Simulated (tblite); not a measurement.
C4H6ClO2Si: geometry relaxation (part 2 of 4)

The same run, continued: C4H6ClO2Si, multiplicity 2; GFN2-xTB geometry optimisation, gas phase (tblite 0.8.0). It belongs to a series of runs on one base structure; here: H removed from sp2 C.

Geometry of the input (Å):
```
C  2.8282  0.0775  0.3561
C  1.6505  0.5164  -0.0458
C  0.3461  -0.0528  0.4075
C  -0.3119  -0.9593  -0.6663
O  -1.7255  -0.9980  -0.3809
Si -2.1193  0.4726  0.3055
Cl -2.9078  1.6500  -1.1539
O  -0.5690  1.0495  0.6266
H  3.7817  -0.2649  0.6824
H  1.6201  1.3280  -0.7478
H  0.4407  -0.5884  1.3559
H  -0.1655  -0.5959  -1.6783
H  0.0863  -1.9831  -0.5961
H  -2.9554  0.3479  1.5131
```

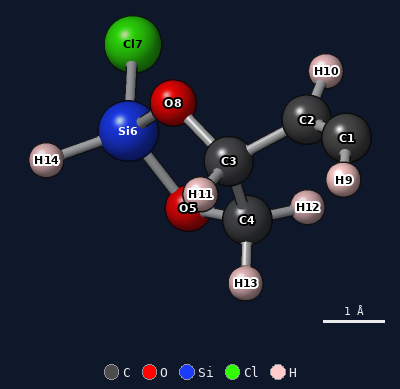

Fig. 1: The geometry at step 44 of the log (ball-and-stick view, seen at an oblique angle; atoms are numbered from 1 in the order of the input).

## Trajectory as extended XYZ, continued
```
14
Properties=species:S:1:pos:R:3:forces:R:3 step=29 energy=-708.75943
C     2.8523    0.2650    0.1661   -0.0210  -0.0170   0.0000
C     1.6449    0.5839   -0.1466   -0.0160   0.0270   0.0280
C     0.3714   -0.0347    0.4223    0.0120  -0.0230  -0.0080
C    -0.2458   -1.0210   -0.6032    0.0360   0.0190   0.0220
O    -1.6281   -0.8035   -0.6372    0.0010  -0.0230   0.0090
Si   -2.0770    0.5165    0.2238    0.0220  -0.0270  -0.0170
Cl   -2.9644    1.9137   -0.8681    0.0010   0.0160  -0.0230
O    -0.5713    0.9692    0.6719    0.0060  -0.0720   0.0160
H     3.3561   -0.4167    0.8086    0.0520  -0.0070   0.0220
H     1.4167    1.3543   -0.8719    0.0280   0.0310  -0.0280
H     0.5797   -0.5611    1.3600    0.0450   0.0610   0.0210
H     0.1702   -0.8382   -1.5993   -0.0510  -0.0120  -0.0330
H    -0.0341   -2.0563   -0.3192   -0.1040   0.0570  -0.0050
H    -2.8714    0.1284    1.3707   -0.0100  -0.0300  -0.0040
14
Properties=species:S:1:pos:R:3:forces:R:3 step=30 energy=-708.76036
C     2.8499    0.2589    0.1729   -0.0630   0.0860  -0.0990
C     1.6451    0.5826   -0.1465    0.0120   0.0320   0.0540
C     0.3700   -0.0340    0.4216    0.0220  -0.0160  -0.0020
C    -0.2480   -1.0197   -0.6042    0.0200   0.0310   0.0310
O    -1.6311   -0.8076   -0.6293   -0.0080  -0.0380  -0.0200
Si   -2.0788    0.5163    0.2234    0.0600  -0.0280   0.0080
Cl   -2.9621    1.9073   -0.8751   -0.0240   0.0540  -0.0490
O    -0.5741    0.9685    0.6759    0.0370  -0.0840  -0.0170
H     3.3673   -0.4149    0.8085    0.0560  -0.0650   0.0710
H     1.4216    1.3575   -0.8701    0.0390  -0.0030  -0.0100
H     0.5845   -0.5575    1.3599    0.0140   0.0400   0.0040
H     0.1591   -0.8341   -1.6036   -0.0340   0.0020  -0.0200
H    -0.0344   -2.0548   -0.3258   -0.0800   0.0300   0.0120
H    -2.8698    0.1311    1.3704   -0.0500  -0.0390   0.0370
14
Properties=species:S:1:pos:R:3:forces:R:3 step=32 energy=-708.76185
C     2.8495    0.2604    0.1704    0.0410  -0.0280   0.0230
C     1.6449    0.5865   -0.1467    0.0090   0.0290   0.0170
C     0.3715   -0.0335    0.4207    0.0260  -0.0090   0.0010
C    -0.2465   -1.0184   -0.6043   -0.0180  -0.0060  -0.0130
O    -1.6306   -0.8085   -0.6318    0.0040   0.0080  -0.0040
Si   -2.0778    0.5136    0.2239   -0.0050  -0.0010   0.0040
Cl   -2.9598    1.9093   -0.8750   -0.0030   0.0180  -0.0190
O    -0.5743    0.9645    0.6792    0.0120  -0.0300  -0.0170
H     3.3642   -0.4179    0.8124   -0.0300   0.0500  -0.0400
H     1.4234    1.3601   -0.8728    0.0300  -0.0090   0.0050
H     0.5886   -0.5539    1.3595    0.0250   0.0060   0.0080
H     0.1590   -0.8376   -1.6063   -0.0270   0.0030   0.0210
H    -0.0410   -2.0533   -0.3226   -0.0350   0.0010   0.0110
H    -2.8715    0.1282    1.3713   -0.0270  -0.0300   0.0030
14
Properties=species:S:1:pos:R:3:forces:R:3 step=34 energy=-708.76251
C     2.8491    0.2607    0.1699    0.0310  -0.0020   0.0120
C     1.6451    0.5900   -0.1467    0.0210   0.0030  -0.0040
C     0.3736   -0.0340    0.4201    0.0060  -0.0030  -0.0030
C    -0.2472   -1.0186   -0.6042   -0.0140  -0.0170  -0.0010
O    -1.6307   -0.8070   -0.6344   -0.0030   0.0210   0.0070
Si   -2.0779    0.5133    0.2241   -0.0360   0.0100   0.0040
Cl   -2.9586    1.9126   -0.8758    0.0190  -0.0150   0.0110
O    -0.5740    0.9601    0.6815   -0.0120   0.0240   0.0000
H     3.3594   -0.4177    0.8136   -0.0090   0.0280  -0.0220
H     1.4265    1.3623   -0.8743    0.0150   0.0020   0.0020
H     0.5963   -0.5504    1.3597    0.0130  -0.0230  -0.0010
H     0.1572   -0.8416   -1.6065   -0.0020   0.0090   0.0080
H    -0.0463   -2.0529   -0.3200   -0.0190  -0.0250   0.0140
H    -2.8731    0.1229    1.3709   -0.0090  -0.0120  -0.0260
14
Properties=species:S:1:pos:R:3:forces:R:3 step=35 energy=-708.76274
C     2.8500    0.2616    0.1691    0.0070   0.0150  -0.0010
C     1.6459    0.5915   -0.1470    0.0110  -0.0100  -0.0090
C     0.3747   -0.0342    0.4200   -0.0050   0.0030  -0.0040
C    -0.2478   -1.0194   -0.6040   -0.0040  -0.0100   0.0130
O    -1.6307   -0.8052   -0.6361   -0.0040   0.0140   0.0040
Si   -2.0786    0.5136    0.2239   -0.0180   0.0070   0.0050
Cl   -2.9581    1.9146   -0.8750    0.0190  -0.0170   0.0140
O    -0.5743    0.9586    0.6824   -0.0070   0.0290   0.0040
H     3.3564   -0.4174    0.8139    0.0130   0.0080  -0.0030
H     1.4275    1.3630   -0.8751    0.0100   0.0080  -0.0010
H     0.6002   -0.5493    1.3601    0.0030  -0.0260  -0.0120
H     0.1573   -0.8437   -1.6060    0.0040   0.0040   0.0060
H    -0.0494   -2.0538   -0.3179   -0.0180  -0.0190   0.0090
H    -2.8738    0.1196    1.3695   -0.0120  -0.0080  -0.0250
14
Properties=species:S:1:pos:R:3:forces:R:3 step=37 energy=-708.76301
C     2.8518    0.2636    0.1680   -0.0220   0.0210  -0.0070
C     1.6473    0.5927   -0.1476   -0.0100  -0.0160  -0.0110
C     0.3756   -0.0342    0.4200   -0.0110   0.0060   0.0010
C    -0.2484   -1.0206   -0.6032    0.0000   0.0050   0.0150
O    -1.6307   -0.8028   -0.6377   -0.0040  -0.0010  -0.0030
Si   -2.0797    0.5142    0.2239    0.0240   0.0000   0.0090
Cl   -2.9570    1.9160   -0.8732    0.0070   0.0000   0.0030
O    -0.5746    0.9584    0.6830    0.0100   0.0070   0.0050
H     3.3543   -0.4164    0.8139    0.0320  -0.0050   0.0100
H     1.4287    1.3638   -0.8759    0.0070   0.0100  -0.0010
H     0.6034   -0.5499    1.3596   -0.0060  -0.0120  -0.0190
H     0.1581   -0.8452   -1.6048    0.0050  -0.0120   0.0110
H    -0.0542   -2.0557   -0.3147   -0.0120   0.0020   0.0000
H    -2.8754    0.1157    1.3666   -0.0200  -0.0070  -0.0090
14
Properties=species:S:1:pos:R:3:forces:R:3 step=39 energy=-708.76329
C     2.8527    0.2659    0.1678   -0.0200   0.0020   0.0040
C     1.6477    0.5926   -0.1488   -0.0120  -0.0040  -0.0060
C     0.3757   -0.0339    0.4197   -0.0010  -0.0010   0.0020
C    -0.2493   -1.0213   -0.6015   -0.0080   0.0100  -0.0080
O    -1.6311   -0.8010   -0.6382   -0.0040  -0.0040  -0.0030
Si   -2.0794    0.5147    0.2249    0.0280  -0.0010   0.0090
Cl   -2.9549    1.9162   -0.8721   -0.0030   0.0160  -0.0060
O    -0.5740    0.9594    0.6837    0.0130  -0.0180   0.0080
H     3.3560   -0.4145    0.8134    0.0250   0.0070   0.0000
H     1.4310    1.3652   -0.8764   -0.0040   0.0010   0.0010
H     0.6051   -0.5523    1.3574   -0.0090   0.0050  -0.0050
H     0.1582   -0.8463   -1.6028    0.0070  -0.0230   0.0040
H    -0.0595   -2.0572   -0.3125    0.0010   0.0140   0.0010
H    -2.8790    0.1122    1.3632   -0.0160  -0.0040   0.0010
14
Properties=species:S:1:pos:R:3:forces:R:3 step=40 energy=-708.76339
C     2.8525    0.2667    0.1680   -0.0100  -0.0090   0.0100
C     1.6475    0.5922   -0.1494   -0.0030   0.0030  -0.0020
C     0.3757   -0.0340    0.4196    0.0050  -0.0060  -0.0010
C    -0.2500   -1.0213   -0.6009   -0.0090   0.0040  -0.0160
O    -1.6315   -0.8005   -0.6384   -0.0030   0.0000   0.0000
Si   -2.0788    0.5149    0.2256    0.0110   0.0020   0.0060
Cl   -2.9541    1.9165   -0.8721    0.0000   0.0150  -0.0030
O    -0.5735    0.9595    0.6843    0.0070  -0.0190   0.0100
H     3.3577   -0.4134    0.8131    0.0160   0.0150  -0.0080
H     1.4322    1.3659   -0.8764   -0.0110  -0.0030   0.0000
H     0.6059   -0.5530    1.3565   -0.0090   0.0060   0.0040
H     0.1579   -0.8474   -1.6019    0.0090  -0.0210  -0.0050
H    -0.0614   -2.0574   -0.3119    0.0050   0.0120   0.0050
H    -2.8809    0.1108    1.3618   -0.0090   0.0000  -0.0010
14
Properties=species:S:1:pos:R:3:forces:R:3 step=42 energy=-708.76355
C     2.8520    0.2679    0.1684    0.0050  -0.0160   0.0120
C     1.6469    0.5917   -0.1505    0.0100   0.0080   0.0060
C     0.3758   -0.0346    0.4193    0.0060  -0.0090  -0.0070
C    -0.2513   -1.0215   -0.6006    0.0020  -0.0070  -0.0120
O    -1.6323   -0.7990   -0.6395    0.0050   0.0080   0.0020
Si   -2.0776    0.5159    0.2265   -0.0210   0.0060  -0.0040
Cl   -2.9532    1.9185   -0.8715    0.0100   0.0040   0.0090
O    -0.5724    0.9586    0.6860   -0.0090  -0.0040   0.0120
H     3.3605   -0.4112    0.8125    0.0040   0.0220  -0.0150
H     1.4328    1.3666   -0.8765   -0.0180  -0.0060  -0.0030
H     0.6071   -0.5531    1.3559   -0.0050  -0.0040   0.0090
H     0.1587   -0.8509   -1.6010    0.0070  -0.0100  -0.0160
H    -0.0639   -2.0573   -0.3106    0.0020   0.0010   0.0120
H    -2.8837    0.1081    1.3594    0.0030   0.0080  -0.0060
14
Properties=species:S:1:pos:R:3:forces:R:3 step=44 energy=-708.76383
C     2.8522    0.2708    0.1678    0.0020  -0.0080   0.0010
C     1.6466    0.5918   -0.1522    0.0050   0.0050   0.0160
C     0.3768   -0.0365    0.4189   -0.0050   0.0010   0.0020
C    -0.2527   -1.0228   -0.6009    0.0210  -0.0110   0.0080
O    -1.6323   -0.7942   -0.6435    0.0200   0.0080  -0.0120
Si   -2.0767    0.5182    0.2270   -0.0280  -0.0040  -0.0160
Cl   -2.9517    1.9251   -0.8672    0.0190  -0.0020   0.0160
O    -0.5712    0.9557    0.6900   -0.0200   0.0130   0.0060
H     3.3635   -0.4066    0.8111    0.0030   0.0180  -0.0110
H     1.4301    1.3666   -0.8776   -0.0140  -0.0090  -0.0030
H     0.6086   -0.5536    1.3559    0.0080  -0.0190   0.0010
H     0.1637   -0.8599   -1.6000   -0.0110   0.0000  -0.0140
H    -0.0695   -2.0576   -0.3048   -0.0080  -0.0090   0.0090
H    -2.8881    0.1025    1.3535    0.0100   0.0160  -0.0030
14
Properties=species:S:1:pos:R:3:forces:R:3 step=45 energy=-708.76400
C     2.8528    0.2731    0.1668   -0.0090   0.0000  -0.0070
C     1.6466    0.5923   -0.1530   -0.0070   0.0010   0.0180
C     0.3775   -0.0376    0.4188   -0.0110   0.0090   0.0130
C    -0.2528   -1.0239   -0.6009    0.0230  -0.0060   0.0160
O    -1.6315   -0.7907   -0.6470    0.0230   0.0030  -0.0230
Si   -2.0766    0.5195    0.2268   -0.0130  -0.0140  -0.0190
Cl   -2.9504    1.9298   -0.8633    0.0180   0.0020   0.0130
O    -0.5709    0.9540    0.6925   -0.0190   0.0130   0.0000
H     3.3647   -0.4035    0.8101    0.0080   0.0130  -0.0060
H     1.4273    1.3662   -0.8787   -0.0070  -0.0110  -0.0010
H     0.6094   -0.5547    1.3559    0.0150  -0.0210  -0.0050
H     0.1677   -0.8659   -1.5995   -0.0210   0.0000  -0.0040
H    -0.0737   -2.0582   -0.3001   -0.0100  -0.0090   0.0020
H    -2.8907    0.0990    1.3493    0.0100   0.0180   0.0030
14
Properties=species:S:1:pos:R:3:forces:R:3 step=47 energy=-708.76445
C     2.8536    0.2790    0.1635   -0.0310   0.0120  -0.0170
C     1.6457    0.5939   -0.1541   -0.0290  -0.0030   0.0120
C     0.3785   -0.0396    0.4196   -0.0140   0.0170   0.0310
C    -0.2515   -1.0270   -0.5997    0.0020   0.0100   0.0150
O    -1.6277   -0.7812   -0.6578    0.0100  -0.0100  -0.0420
Si   -2.0766    0.5216    0.2248    0.0300  -0.0320  -0.0140
Cl   -2.9462    1.9427   -0.8520    0.0100   0.0150  -0.0040
O    -0.5713    0.9501    0.6987   -0.0050  -0.0050  -0.0080
H     3.3675   -0.3948    0.8074    0.0170   0.0050   0.0030
H     1.4195    1.3644   -0.8817    0.0090  -0.0100   0.0040
H     0.6124   -0.5588    1.3552    0.0230  -0.0110  -0.0080
H     0.1770   -0.8815   -1.5975   -0.0230  -0.0020   0.0250
H    -0.0855   -2.0604   -0.2873   -0.0060  -0.0020  -0.0130
H    -2.8964    0.0911    1.3388    0.0070   0.0160   0.0160
14
Properties=species:S:1:pos:R:3:forces:R:3 step=49 energy=-708.76523
C     2.8525    0.2891    0.1578   -0.0270   0.0120  -0.0090
C     1.6413    0.5960   -0.1546   -0.0240  -0.0020  -0.0070
C     0.3791   -0.0427    0.4233   -0.0040  -0.0040   0.0210
C    -0.2499   -1.0320   -0.5961   -0.0390   0.0120  -0.0070
O    -1.6207   -0.7654   -0.6799   -0.0200  -0.0170  -0.0340
Si   -2.0755    0.5233    0.2197    0.0390  -0.0270  -0.0040
Cl   -2.9375    1.9659   -0.8335    0.0120   0.0100  -0.0140
O    -0.5725    0.9431    0.7093    0.0070  -0.0330  -0.0020
H     3.3757   -0.3776    0.8018    0.0110   0.0080   0.0010
H     1.4073    1.3603   -0.8860    0.0130   0.0020   0.0020
H     0.6211   -0.5666    1.3542    0.0120   0.0080   0.0050
H     0.1895   -0.9088   -1.5923    0.0110   0.0090   0.0500
H    -0.1058   -2.0642   -0.2675   -0.0050   0.0090  -0.0180
H    -2.9053    0.0790    1.3215    0.0150   0.0150   0.0150
14
Properties=species:S:1:pos:R:3:forces:R:3 step=50 energy=-708.76558
C     2.8511    0.2940    0.1554   -0.0100   0.0060   0.0000
C     1.6383    0.5966   -0.1547   -0.0080  -0.0010  -0.0140
C     0.3791   -0.0445    0.4255   -0.0010  -0.0200   0.0030
C    -0.2502   -1.0343   -0.5942   -0.0420   0.0020  -0.0130
O    -1.6180   -0.7580   -0.6913   -0.0280  -0.0130  -0.0190
Si   -2.0744    0.5237    0.2170    0.0160  -0.0130  -0.0020
Cl   -2.9328    1.9772   -0.8255    0.0190  -0.0030  -0.0110
O    -0.5731    0.9390    0.7148    0.0030  -0.0340   0.0080
H     3.3809   -0.3685    0.7988    0.0000   0.0140  -0.0060
H     1.4024    1.3586   -0.8877    0.0050   0.0090  -0.0030
H     0.6265   -0.5699    1.3541    0.0020   0.0110   0.0130
H     0.1947   -0.9219   -1.5887    0.0320   0.0200   0.0460
H    -0.1156   -2.0657   -0.2591   -0.0110   0.0080  -0.0130
H    -2.9093    0.0735    1.3134    0.0220   0.0160   0.0090
14
Properties=species:S:1:pos:R:3:forces:R:3 step=52 energy=-708.76628
C     2.8476    0.3040    0.1506    0.0190  -0.0010   0.0100
C     1.6322    0.5981   -0.1567    0.0150  -0.0050  -0.0170
C     0.3792   -0.0495    0.4291   -0.0020  -0.0360  -0.0250
C    -0.2533   -1.0389   -0.5908   -0.0090  -0.0230  -0.0050
O    -1.6146   -0.7439   -0.7146   -0.0110   0.0030   0.0140
Si   -2.0719    0.5241    0.2120   -0.0370   0.0170  -0.0050
Cl   -2.9216    1.9988   -0.8101    0.0330  -0.0270  -0.0030
O    -0.5741    0.9284    0.7268   -0.0110  -0.0150   0.0240
H     3.3893   -0.3503    0.7932   -0.0200   0.0210  -0.0160
H     1.3932    1.3566   -0.8918   -0.0150   0.0150  -0.0090
H     0.6380   -0.5754    1.3539   -0.0120   0.0000   0.0180
H     0.2076   -0.9470   -1.5788    0.0510   0.0350   0.0170
H    -0.1364   -2.0683   -0.2427   -0.0320   0.0000  -0.0050
H    -2.9158    0.0627    1.2977    0.0300   0.0160   0.0030
14
Properties=species:S:1:pos:R:3:forces:R:3 step=54 energy=-708.76747
C     2.8430    0.3224    0.1417    0.0170   0.0110   0.0040
C     1.6231    0.6014   -0.1621    0.0100  -0.0190  -0.0140
C     0.3794   -0.0600    0.4333   -0.0050  -0.0200  -0.0190
C    -0.2588   -1.0479   -0.5858    0.0440  -0.0290   0.0080
O    -1.6081   -0.7201   -0.7532    0.0480   0.0220   0.0450
Si   -2.0691    0.5244    0.2029   -0.0420   0.0370  -0.0050
Cl   -2.8988    2.0330   -0.7837    0.0260  -0.0260  -0.0200
O    -0.5773    0.9073    0.7487   -0.0140   0.0120   0.0260
H     3.4000   -0.3193    0.7836   -0.0290   0.0160  -0.0140
H     1.3754    1.3545   -0.9003   -0.0310   0.0020   0.0020
H     0.6547   -0.5858    1.3532   -0.0100  -0.0180   0.0110
H     0.2357   -0.9851   -1.5588    0.0260   0.0180  -0.0210
H    -0.1762   -2.0725   -0.2142   -0.0510  -0.0080  -0.0180
H    -2.9236    0.0471    1.2724    0.0120   0.0010   0.0150
14
Properties=species:S:1:pos:R:3:forces:R:3 step=55 energy=-708.76799
C     2.8415    0.3308    0.1375   -0.0010   0.0220  -0.0060
C     1.6196    0.6031   -0.1649   -0.0060  -0.0220  -0.0100
C     0.3796   -0.0646    0.4345   -0.0020  -0.0050   0.0060
C    -0.2599   -1.0521   -0.5838    0.0440  -0.0170   0.0050
O    -1.6037   -0.7097   -0.7684    0.0660   0.0230   0.0430
Si   -2.0685    0.5249    0.1991   -0.0130   0.0280   0.0040
Cl   -2.8882    2.0467   -0.7724    0.0140  -0.0120  -0.0360
O    -0.5790    0.8982    0.7582   -0.0030   0.0110   0.0180
H     3.4025   -0.3066    0.7797   -0.0230   0.0080  -0.0070
H     1.3666    1.3538   -0.9043   -0.0300  -0.0080   0.0110
H     0.6606   -0.5911    1.3524   -0.0010  -0.0180   0.0050
H     0.2493   -1.0001   -1.5502   -0.0020  -0.0030  -0.0180
H    -0.1947   -2.0745   -0.2017   -0.0450  -0.0010  -0.0350
H    -2.9263    0.0408    1.2623    0.0010  -0.0060   0.0190
14
Properties=species:S:1:pos:R:3:forces:R:3 step=57 energy=-708.76840
C     2.8378    0.3514    0.1273   -0.0490   0.0330  -0.0240
C     1.6112    0.6063   -0.1719   -0.0290  -0.0110   0.0080
C     0.3807   -0.0746    0.4380    0.0150   0.0180   0.0610
C    -0.2589   -1.0621   -0.5787   -0.0230   0.0150  -0.0310
O    -1.5896   -0.6836   -0.8013    0.0990   0.0110   0.0300
Si   -2.0672    0.5275    0.1912    0.0770  -0.0140   0.0280
Cl   -2.8641    2.0786   -0.7482   -0.0020   0.0010  -0.0570
O    -0.5824    0.8786    0.7807    0.0200  -0.0230  -0.0120
H     3.4058   -0.2777    0.7706   -0.0060  -0.0030   0.0060
H     1.3443    1.3514   -0.9131   -0.0230  -0.0270   0.0270
H     0.6744   -0.6047    1.3501    0.0170  -0.0040  -0.0040
H     0.2802   -1.0369   -1.5329   -0.0800  -0.0450   0.0540
H    -0.2389   -2.0797   -0.1738   -0.0110   0.0550  -0.0840
H    -2.9339    0.0249    1.2397   -0.0030  -0.0050   0.0000
14
Properties=species:S:1:pos:R:3:forces:R:3 step=59 energy=-708.76959
C     2.8377    0.3456    0.1307   -0.0030   0.0190  -0.0130
C     1.6123    0.6035   -0.1693   -0.0130   0.0070   0.0090
C     0.3802   -0.0721    0.4386    0.0160   0.0040   0.0300
C    -0.2580   -1.0585   -0.5802   -0.0100   0.0290  -0.0040
O    -1.5913   -0.6914   -0.7878   -0.0090   0.0170  -0.0050
Si   -2.0672    0.5272    0.1945    0.0430   0.0010   0.0240
Cl   -2.8703    2.0661   -0.7613    0.0030  -0.0060  -0.0450
O    -0.5811    0.8845    0.7743    0.0270  -0.0030   0.0150
H     3.4052   -0.2856    0.7725   -0.0110  -0.0010   0.0030
H     1.3498    1.3511   -0.9086   -0.0340  -0.0130   0.0080
H     0.6700   -0.6014    1.3519    0.0100  -0.0120   0.0090
H     0.2680   -1.0236   -1.5387   -0.0150  -0.0190  -0.0050
H    -0.2259   -2.0779   -0.1883   -0.0010  -0.0200  -0.0240
H    -2.9301    0.0320    1.2495   -0.0020  -0.0030  -0.0020
```

The GFN2-xTB geometry optimisation behind this (14 atoms in its input) needed 0.63 s on one thread of Arm Neoverse V2, with a peak memory of 0.18 GiB. The host was shared, so the time is rough.
